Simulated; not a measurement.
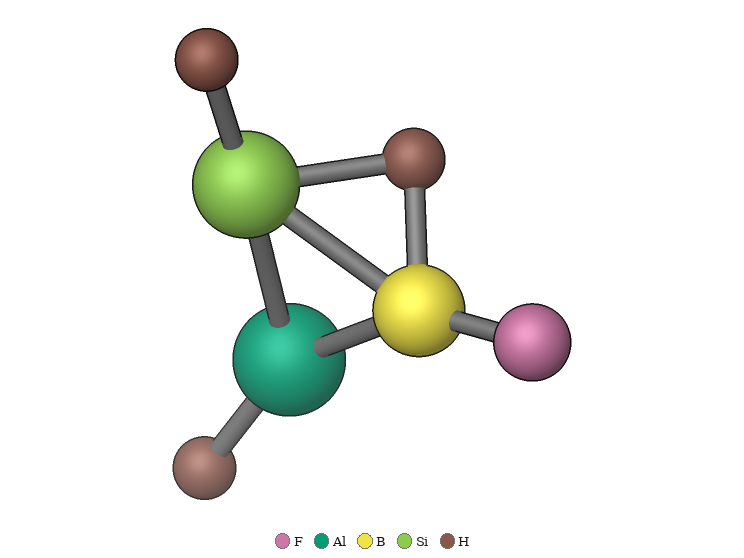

Figure made from data computed with an electronic-structure code.

Rendered structure (ball-and-stick style). Every bond is drawn as one stick, whatever its order.

**Count the atoms of each element.**

AlBFH3Si, 7 atoms: 1 aluminium, 1 boron, 1 fluorine, 3 hydrogen and 1 silicon.

**How many atoms are distinct by symmetry?**

7: 1 F, 1 Al, 1 B, 1 Si, 1 H, 1 H, 1 H.

Cost: the PBE0-D4/def2-TZVP run behind this (7 atoms in its input) took 31 s (wall time) on 2 threads of Arm Neoverse V1. The host was shared, and the program was a development build.
